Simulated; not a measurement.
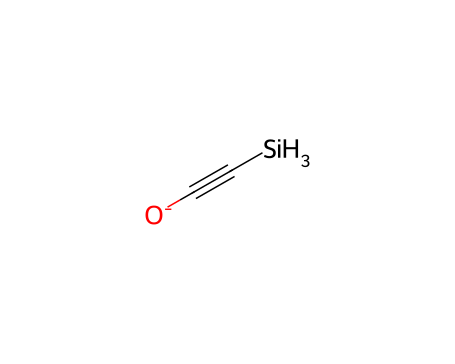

Source: calculation with the program.

The species has charge −1 and is a spin singlet.

> Give its SMILES.

[O-]C#C[SiH3]

> Give the formula, hydrogens included.

C2H3OSi, charge -1.

Time and hardware: the PBE0-D4/def2-TZVPD relaxation behind this (7 atoms in its input) took 30 s of wall time on 2 threads of Arm Neoverse V1. The host was shared, so the time is rough. The program was a development build.
